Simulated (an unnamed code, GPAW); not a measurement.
# Screening of a field by a 6-layer slab of Cd(0001), part 2 of 3

How does a 6-layer slab of Cd(0001) screen a perpendicular field?

GPAW 26.7.0 and the unnamed code; unnamed-code plane waves; slab in vacuum with a dipole correction, relaxation; PAW set soft_1 (the session's first sound run).

So far: Set-up; Relaxation.

## (2) Relaxation (continued)

The valence density, planar mean oscillates, so the rows of the table below give means over windows of 2.82 Å about each position, cut where the curve ends. Its maxima inside the range that stand out by 2 % of the span (Å: e/Å³): 9.1: 2.68, 11.9: 2.67, 14.7: 2.66, 17.5: 2.65, 20.6: 2.65, 23.4: 2.70. Its minima: 10.4: 0.106, 13.2: 0.107, 16.2: 0.0898, 19.0: 0.0886, 22.0: 0.0928.

Table of valence density, planar mean by z; means over each step:

```tsv
z (Å)	valence density, planar mean (e/Å³)
4.23	6.2e-5
7.05	0.0888
9.87	0.925
12.69	0.925
15.51	0.884
18.33	0.899
21.15	0.912
23.97	0.896
26.79	0.00205
29.61	0
```

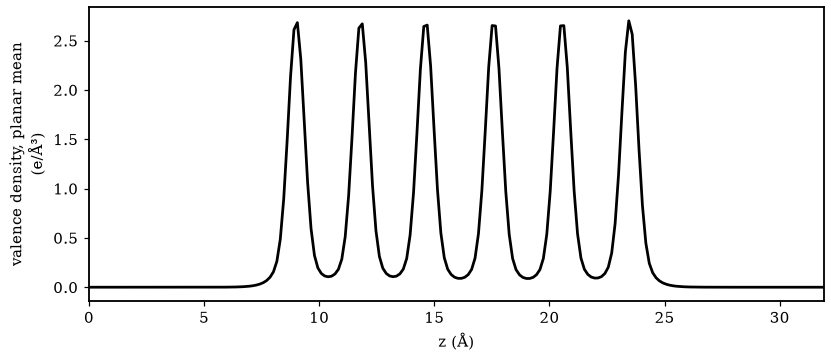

Valence density, planar mean, plotted against z.

The relaxation lowered the energy of the cell by 0.0261 eV.

## (3) The slab's potential

The work function is the vacuum plateau of the electrostatic potential less the Fermi level; a dipole layer lets the two faces have plateaus of their own.

This step: GPAW, PAW setups; slab in vacuum (GPAW 26.7.0).

The input, run.py:

```python
import json
import numpy as np
from ase import Atoms
from gpaw import GPAW, PW

slab = Atoms(
    ['Cd', 'Cd', 'Cd', 'Cd', 'Cd', 'Cd'],
    positions=[
        [2.98000, 1.72050, 9.00000],
        [0.00000, 0.00000, 11.81014],
        [2.98000, 1.72050, 14.62028],
        [-0.00000, 0.00000, 17.58194],
        [2.98000, 1.72050, 20.55183],
        [-0.00000, 0.00000, 23.47522]],
    cell=[[2.98, 0.0, 0.0], [1.49, 2.58076, 0.0], [0.0, 0.0, 32.0507]],
    pbc=[True, True, False])

slab.calc = GPAW(mode=PW(400), xc='PBE', kpts={'size': (12, 12, 1), 'gamma': True},
                 occupations={'name': 'fermi-dirac', 'width': 0.1}, nbands='160%',
                 convergence={'density': 1e-05}, maxiter=200,
                 poissonsolver={'dipolelayer': 'xy'},
                 symmetry={'tolerance': 1e-3}, txt='slab.txt')
result = {}
energy = slab.get_potential_energy()
fermi = slab.calc.get_fermi_level()
v = slab.calc.get_electrostatic_potential().mean((0, 1)) - fermi
n = slab.calc.get_pseudo_density().mean((0, 1))
L = slab.cell[2, 2]
z = np.arange(len(v)) * L / len(v)
low, high = slab.positions[:, 2].min(), slab.positions[:, 2].max()
below, above = np.interp([low - 6.8, high + 6.8], z, v)
slopes = [np.interp(x, z, np.gradient(v, z)) for x in (low - 6.8, high + 6.8)]
eps = np.array([[slab.calc.get_eigenvalues(k, s) for k in range(len(slab.calc.get_ibz_k_points()))]
                for s in range(slab.calc.get_number_of_spins())]) - fermi
top, bottom = eps[eps < 0].max(), eps[eps > 0].min()
dipole = slab.get_dipole_moment()[2]
print(f'energy {energy:.4f} eV, Fermi level {fermi:.4f} eV, dipole {dipole:.5f} e A')
print(f'potential 6.8 A off the faces, from the Fermi level: lower {below:.4f} eV, upper {above:.4f} eV')
print(f'slope of the potential there: lower {slopes[0]:.5f}, upper {slopes[1]:.5f} eV/A')
print(f'nearest levels on the mesh: {top:.4f} and {bottom:.4f} eV')
print('magnetic moment', round(slab.get_magnetic_moment(), 3))
result.update(energy=energy, fermi=fermi, dipole=dipole, below=below, above=above, slopes=slopes, edges=[top, bottom],
              z=z.tolist(), v=v.tolist(), n=n.tolist(), positions=slab.positions.tolist(),
              forces=slab.get_forces(apply_constraint=False).tolist(), moments=slab.get_magnetic_moments().tolist())
json.dump(result, open('result.json', 'w'))
```

On the command line:

```console
> OMP_NUM_THREADS=1 OPENBLAS_NUM_THREADS=1 python run.py
```

Numbers of over 12 decimals in the logs are rounded to 6 here.

The program printed:

```text
energy -4.8723 eV, Fermi level 2.2624 eV, dipole -0.00114 e A
potential 6.8 A off the faces, from the Fermi level: lower 3.8347 eV, upper 3.8377 eV
slope of the potential there: lower -0.00011, upper -0.00004 eV/A
nearest levels on the mesh: -0.0839 and 0.0236 eV
magnetic moment 0.0
```

This step gave:

```yaml
dipole_along_the_normal: -0.001137 e·Å
levels_nearest_the_fermi_level_on_the_mesh: -0.08388, 0.02360 eV from the Fermi level
upper_work_function: 3.838 eV
lower_work_function: 3.835 eV
```

The electrostatic potential energy of an electron (without an applied field's), less the Fermi level, planar mean oscillates, so the rows of the table below give means over windows of 2.88 Å about each position, cut where the curve ends. Its maxima inside the range that stand out by 2 % of the span (Å: eV): 10.4: 1.12, 13.2: 1.10, 16.1: 1.66, 19.0: 1.67, 22.0: 1.59. Its minima: 9.0: -22.3, 11.9: -22.4, 14.6: -22.5, 17.6: -22.3, 20.5: -22.3, 23.5: -22.2.

Electrostatic potential energy of an electron (without an applied field's), less the Fermi level, planar mean against z; means over each step:

```tsv
z (Å)	electrostatic potential energy of an electron (without an applied field's), less the Fermi level, planar mean (eV)
1.44	3.83
4.32	3.83
7.20	1.07
10.08	-7.93
12.96	-8.07
15.84	-6.88
18.72	-6.87
21.60	-7.15
24.48	-5.16
27.36	3.82
30.24	3.84
```

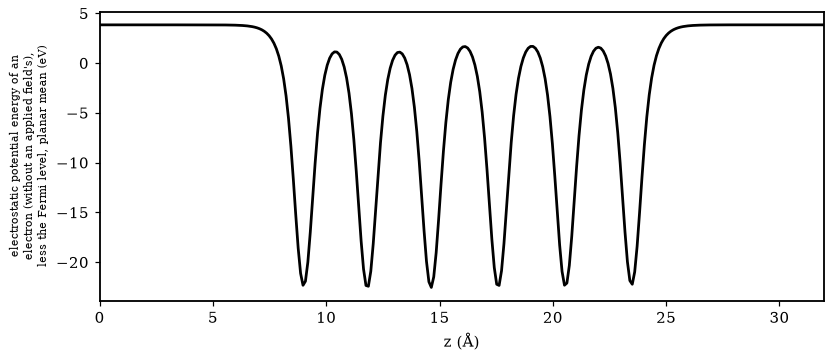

Electrostatic potential energy of an electron (without an applied field's), less the Fermi level, planar mean, plotted against z.

The pseudo valence density, planar mean oscillates, so the rows of the table below give means over windows of 2.99 Å about each position, cut where the curve ends. Its maxima inside the range that stand out by 2 % of the span (Å: e/Å³): 9.0: 1.52, 11.8: 1.50, 14.5: 1.46, 17.5: 1.50, 20.5: 1.51, 23.5: 1.52. Its minima: 10.5: 0.108, 13.2: 0.107, 16.0: 0.0903, 19.0: 0.0882, 22.0: 0.0922.

Pseudo valence density, planar mean against z; means over each step:

```tsv
z (Å)	pseudo valence density, planar mean (e/Å³)
4.49	1.3e-4
7.48	0.247
10.46	0.607
13.46	0.591
16.45	0.531
19.44	0.528
22.43	0.539
25.42	0.0891
28.41	5.0e-5
```

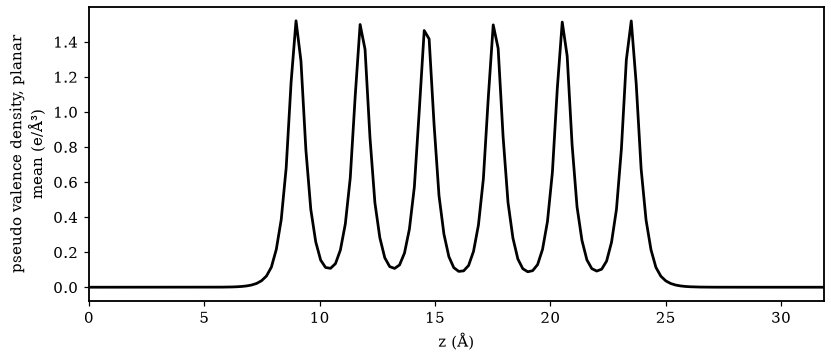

Pseudo valence density, planar mean, plotted against z.

Force by atom:

```tsv
atom	x (eV/Å)	y (eV/Å)	z (eV/Å)	size
Cd1	0.000	0.000	-0.099	0.099
Cd2	0.000	0.000	-0.018	0.018
Cd3	0.000	0.000	0.124	0.124
Cd4	0.000	0.000	0.001	0.001
Cd5	0.000	0.000	0.004	0.004
Cd6	0.000	0.000	-0.011	0.011
```

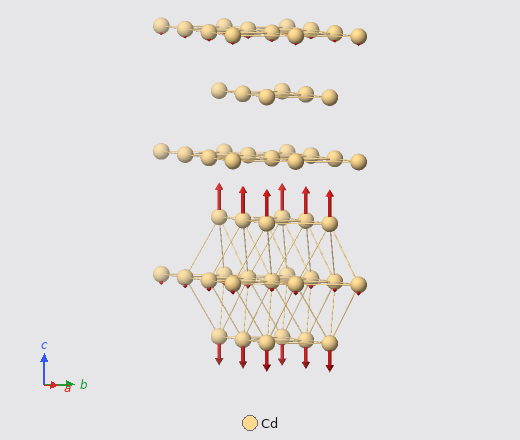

Force as arrows, the longest 0.124 eV/Å. 3×2×1 cells are drawn. Some periodic images of atoms are drawn too.

The potential is flat to 1.1e-4 eV/Å where it is read, so the vacuum is wide enough. The geometry is the other program's minimum; here the largest force on a free atom is 0.011 eV/Å.

## (4) Field on

A uniform field along the normal polarises the slab; the atoms stay fixed, so this is the electronic response alone.

run.py, as its differences from that of step 3:

```diff
@@ -4,2 +4,3 @@
 from gpaw import GPAW, PW
+from gpaw.external import ConstantElectricField
 
@@ -21,2 +22,3 @@
                  poissonsolver={'dipolelayer': 'xy'},
+                 external=ConstantElectricField(-0.2, [0, 0, 1]),
                  symmetry={'tolerance': 1e-3}, txt='slab.txt')
```

The program printed:

```text
energy -4.8876 eV, Fermi level 2.2403 eV, dipole -0.15186 e A
potential 6.8 A off the faces, from the Fermi level: lower 2.1000 eV, upper 5.6738 eV
slope of the potential there: lower -0.00013, upper 0.00003 eV/A
nearest levels on the mesh: -0.0870 and 0.0235 eV
magnetic moment 0.0
```

Numbers from this step:

| Quantity | Value |
| --- | --- |
| dipole along the normal | -0.1519 e·Å |
| levels nearest the Fermi level on the mesh | -0.08697, 0.02349 eV from the Fermi level |
| potential below the slab, the applied field's own ramp left out | 2.100 eV from the Fermi level |
| potential above the slab, the applied field's own ramp left out | 5.674 eV from the Fermi level |

The electrostatic potential energy of an electron (without an applied field's), less the Fermi level, planar mean oscillates, so the rows of the table below give means over windows of 2.88 Å about each position, cut where the curve ends. Its maxima inside the range that stand out by 2 % of the span (Å: eV): 10.5: -0.00548, 13.2: 0.544, 16.1: 1.68, 19.1: 2.29, 22.0: 2.78, 29.6: 5.67. Its minima: 9.0: -23.7, 11.9: -23.3, 14.6: -22.8, 17.6: -22.0, 20.5: -21.4, 23.5: -20.7.

The electrostatic potential energy of an electron (without an applied field's), less the Fermi level, planar mean by z; means over each step:

```tsv
z (Å)	electrostatic potential energy of an electron (without an applied field's), less the Fermi level, planar mean (eV)
1.44	2.22
4.32	2.10
7.20	-0.591
10.08	-9.12
12.96	-8.69
15.84	-6.91
18.72	-6.33
21.60	-6.04
24.48	-3.50
27.36	5.65
30.24	5.67
```

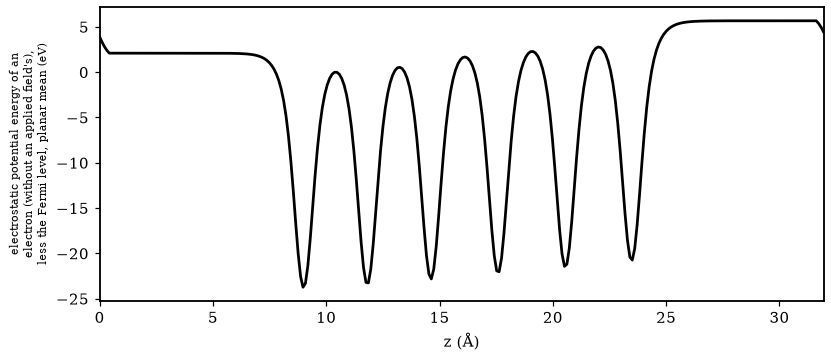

Electrostatic potential energy of an electron (without an applied field's), less the Fermi level, planar mean, plotted against z.

Force by atom:

```tsv
atom	x (eV/Å)	y (eV/Å)	z (eV/Å)	size
Cd1	0.000	0.000	-0.102	0.102
Cd2	0.000	0.000	-0.015	0.015
Cd3	0.000	0.000	0.122	0.122
Cd4	0.000	0.000	-0.001	0.001
Cd5	0.000	0.000	0.007	0.007
Cd6	0.000	0.000	-0.013	0.013
```

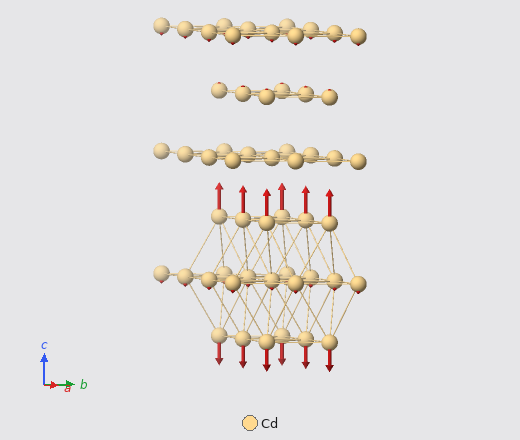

Force as arrows, the longest 0.122 eV/Å. 3×2×1 cells are drawn. Some periodic images of atoms are drawn too.

The dipole is now -0.152 e Å, against -0.0011 in the run without a field.

## (5) Field on

run.py, as its differences from that of step 4:

```diff
@@ -22,3 +22,3 @@
                  poissonsolver={'dipolelayer': 'xy'},
-                 external=ConstantElectricField(-0.2, [0, 0, 1]),
+                 external=ConstantElectricField(-0.1, [0, 0, 1]),
                  symmetry={'tolerance': 1e-3}, txt='slab.txt')
```

The program printed:

```text
energy -4.8762 eV, Fermi level 2.2521 eV, dipole -0.07594 e A
potential 6.8 A off the faces, from the Fermi level: lower 2.9661 eV, upper 4.7534 eV
slope of the potential there: lower -0.00014, upper 0.00001 eV/A
nearest levels on the mesh: -0.0854 and 0.0235 eV
magnetic moment 0.0
```

This step gave:

- dipole along the normal: -0.07594 e·Å
- levels nearest the Fermi level on the mesh: -0.08539, 0.02347 eV from the Fermi level
- potential below the slab, the applied field's own ramp left out: 2.966 eV from the Fermi level
- potential above the slab, the applied field's own ramp left out: 4.753 eV from the Fermi level

The electrostatic potential energy of an electron (without an applied field's), less the Fermi level, planar mean oscillates, so the rows of the table below give means over windows of 2.88 Å about each position, cut where the curve ends. Its maxima inside the range that stand out by 2 % of the span (Å: eV): 10.4: 0.558, 13.2: 0.822, 16.1: 1.67, 19.1: 1.98, 22.0: 2.19, 29.6: 4.75. Its minima: 9.0: -23.0, 11.9: -22.8, 14.6: -22.7, 17.6: -22.2, 20.5: -21.9, 23.5: -21.5.

Table of electrostatic potential energy of an electron (without an applied field's), less the Fermi level, planar mean by z; means over each step:

```tsv
z (Å)	electrostatic potential energy of an electron (without an applied field's), less the Fermi level, planar mean (eV)
1.44	3.02
4.32	2.96
7.20	0.238
10.08	-8.53
12.96	-8.38
15.84	-6.89
18.72	-6.60
21.60	-6.60
24.48	-4.33
27.36	4.73
30.24	4.75
```

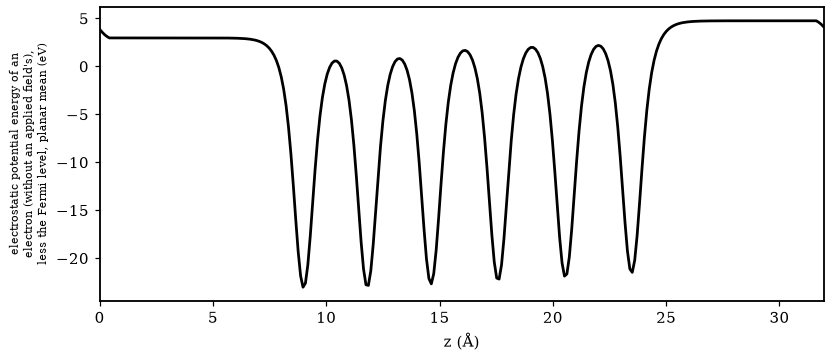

Electrostatic potential energy of an electron (without an applied field's), less the Fermi level, planar mean against z.

Force by atom:

```tsv
atom	x (eV/Å)	y (eV/Å)	z (eV/Å)	size
Cd1	0.000	0.000	-0.100	0.100
Cd2	0.000	0.000	-0.016	0.016
Cd3	0.000	0.000	0.123	0.123
Cd4	0.000	0.000	0.000	0.000
Cd5	0.000	0.000	0.005	0.005
Cd6	0.000	0.000	-0.013	0.013
```

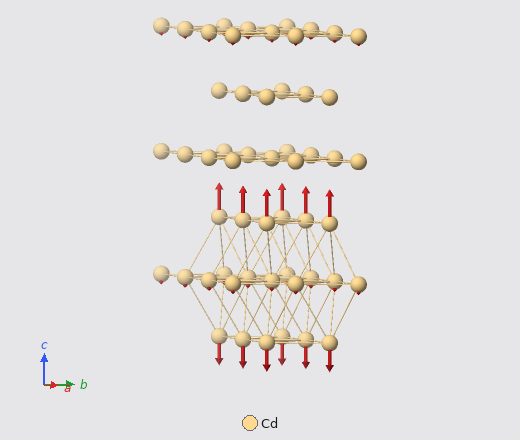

Force as arrows, the longest 0.123 eV/Å. 3×2×1 cells are drawn. Some periodic images of atoms are drawn too.

The dipole is now -0.0759 e Å, against -0.0011 in the run without a field.

## (6) Field on

run.py, as its differences from that of step 5:

```diff
@@ -22,3 +22,3 @@
                  poissonsolver={'dipolelayer': 'xy'},
-                 external=ConstantElectricField(-0.1, [0, 0, 1]),
+                 external=ConstantElectricField(-0.05, [0, 0, 1]),
                  symmetry={'tolerance': 1e-3}, txt='slab.txt')
```

The program printed:

```text
energy -4.8733 eV, Fermi level 2.2572 eV, dipole -0.03797 e A
potential 6.8 A off the faces, from the Fermi level: lower 3.4011 eV, upper 4.2951 eV
slope of the potential there: lower -0.00016, upper 0.00002 eV/A
nearest levels on the mesh: -0.0846 and 0.0235 eV
magnetic moment 0.0
```

The electrostatic potential energy of an electron (without an applied field's), less the Fermi level, planar mean oscillates, so the rows of the table below give means over windows of 2.88 Å about each position, cut where the curve ends. Its maxima inside the range that stand out by 2 % of the span (Å: eV): 10.4: 0.841, 13.2: 0.961, 16.1: 1.66, 19.1: 1.82, 22.0: 1.89. Its minima: 9.0: -22.7, 11.9: -22.6, 14.6: -22.6, 17.6: -22.3, 20.5: -22.1, 23.5: -21.9.

The electrostatic potential energy of an electron (without an applied field's), less the Fermi level, planar mean by z; means over each step:

```tsv
z (Å)	electrostatic potential energy of an electron (without an applied field's), less the Fermi level, planar mean (eV)
1.44	3.43
4.32	3.40
7.20	0.653
10.08	-8.23
12.96	-8.23
15.84	-6.88
18.72	-6.74
21.60	-6.88
24.48	-4.74
27.36	4.28
30.24	4.29
```

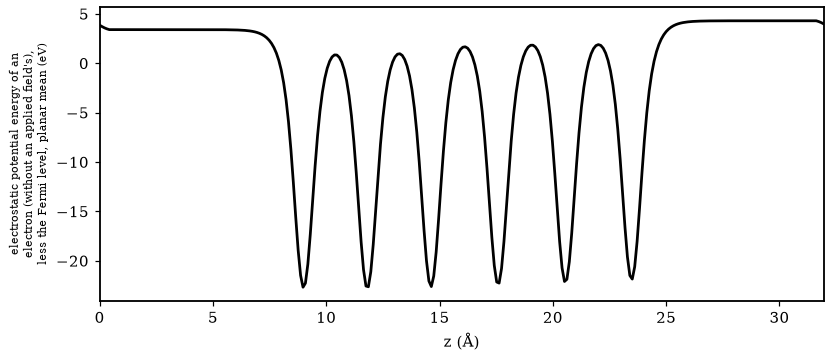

Electrostatic potential energy of an electron (without an applied field's), less the Fermi level, planar mean, plotted against z.

## (7) Field on

run.py, as its differences from that of step 6:

```diff
@@ -22,3 +22,3 @@
                  poissonsolver={'dipolelayer': 'xy'},
-                 external=ConstantElectricField(-0.05, [0, 0, 1]),
+                 external=ConstantElectricField(0.05, [0, 0, 1]),
                  symmetry={'tolerance': 1e-3}, txt='slab.txt')
```

The program printed:

```text
energy -4.8732 eV, Fermi level 2.2669 eV, dipole 0.03782 e A
potential 6.8 A off the faces, from the Fermi level: lower 4.2708 eV, upper 3.3816 eV
slope of the potential there: lower -0.00014, upper -0.00001 eV/A
nearest levels on the mesh: -0.0832 and 0.0236 eV
magnetic moment 0.0
```

The electrostatic potential energy of an electron (without an applied field's), less the Fermi level, planar mean oscillates, so the rows of the table below give means over windows of 2.88 Å about each position, cut where the curve ends. Its maxima inside the range that stand out by 2 % of the span (Å: eV): 10.4: 1.41, 13.2: 1.24, 16.1: 1.65, 19.0: 1.52, 22.0: 1.29. Its minima: 9.0: -22.0, 11.9: -22.2, 14.6: -22.5, 17.6: -22.4, 20.5: -22.5, 23.5: -22.6.

Table of electrostatic potential energy of an electron (without an applied field's), less the Fermi level, planar mean by z; means over each step:

```tsv
z (Å)	electrostatic potential energy of an electron (without an applied field's), less the Fermi level, planar mean (eV)
1.44	4.24
4.32	4.27
7.20	1.48
10.08	-7.64
12.96	-7.92
15.84	-6.87
18.72	-7.01
21.60	-7.43
24.48	-5.57
27.36	3.37
30.24	3.38
```

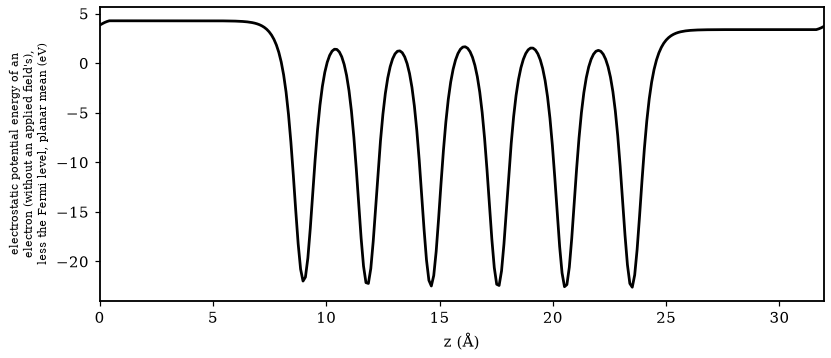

Electrostatic potential energy of an electron (without an applied field's), less the Fermi level, planar mean, plotted against z.

## (8) Field on

run.py, as its differences from that of step 7:

```diff
@@ -22,3 +22,3 @@
                  poissonsolver={'dipolelayer': 'xy'},
-                 external=ConstantElectricField(0.05, [0, 0, 1]),
+                 external=ConstantElectricField(0.1, [0, 0, 1]),
                  symmetry={'tolerance': 1e-3}, txt='slab.txt')
```

The program printed:

```text
energy -4.8760 eV, Fermi level 2.2711 eV, dipole 0.07578 e A
potential 6.8 A off the faces, from the Fermi level: lower 4.7078 eV, upper 2.9253 eV
slope of the potential there: lower -0.00016, upper -0.00002 eV/A
nearest levels on the mesh: -0.0827 and 0.0237 eV
magnetic moment 0.0
```

The electrostatic potential energy of an electron (without an applied field's), less the Fermi level, planar mean oscillates, so the rows of the table below give means over windows of 2.88 Å about each position, cut where the curve ends. Its maxima inside the range that stand out by 2 % of the span (Å: eV): 0.5: 4.71, 10.4: 1.69, 13.2: 1.38, 16.1: 1.65, 19.0: 1.37, 22.0: 0.992. Its minima: 9.0: -21.6, 11.9: -22.0, 14.6: -22.4, 17.6: -22.5, 20.5: -22.8, 23.5: -23.0.

Electrostatic potential energy of an electron (without an applied field's), less the Fermi level, planar mean against z; means over each step:

```tsv
z (Å)	electrostatic potential energy of an electron (without an applied field's), less the Fermi level, planar mean (eV)
1.44	4.65
4.32	4.70
7.20	1.90
10.08	-7.34
12.96	-7.77
15.84	-6.86
18.72	-7.14
21.60	-7.71
24.48	-5.98
27.36	2.91
30.24	2.93
```

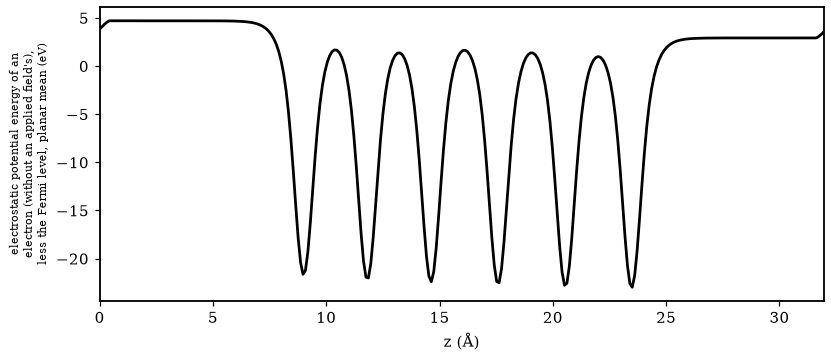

Electrostatic potential energy of an electron (without an applied field's), less the Fermi level, planar mean against z.

The dipole is now 0.0758 e Å, against -0.0011 in the run without a field.

(Continued in part 3 of 3.)

[Logs are printed without paths, hosts, clocks, repeated set-up lines and the standing remarks that a program may print on its own settings, such as how far it seeks lower states.]

[Hosts, paths, dates, database ids (printed as entryN), source tags and the programs' standing remarks are cut or masked in the printed files.]
